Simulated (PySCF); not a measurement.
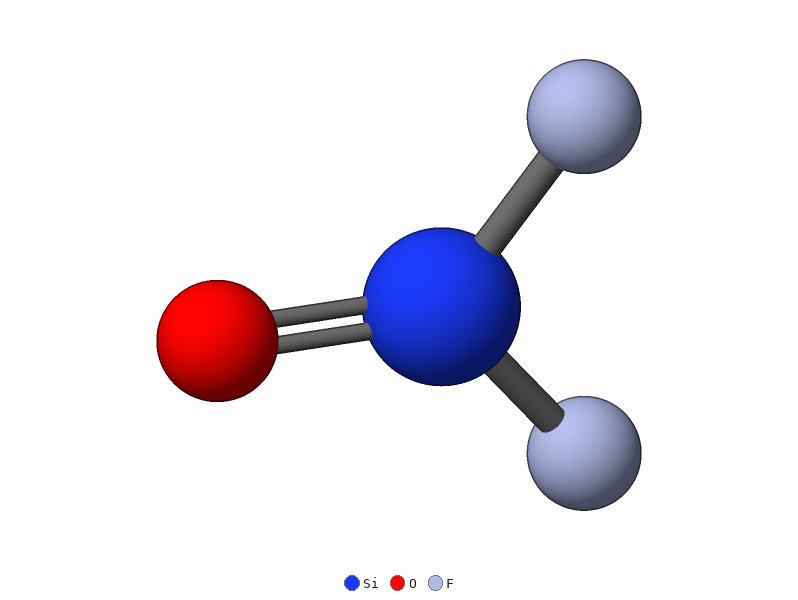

The picture shows a molecular structure as a ball-and-stick model. Double and triple bonds are drawn as two and three sticks.

Computed geometry: PBE0/def2-TZVP optimisation.

Description:

Formula SiOF2. Its SMILES string is `O=[Si](F)F`. The point group is C2v. All atoms lie on one plane. Coordination: 1 Si trigonal planar.

Cost: the run behind this (4 atoms in its input) took 3.2 min of wall time on 2 threads (processor not recorded).
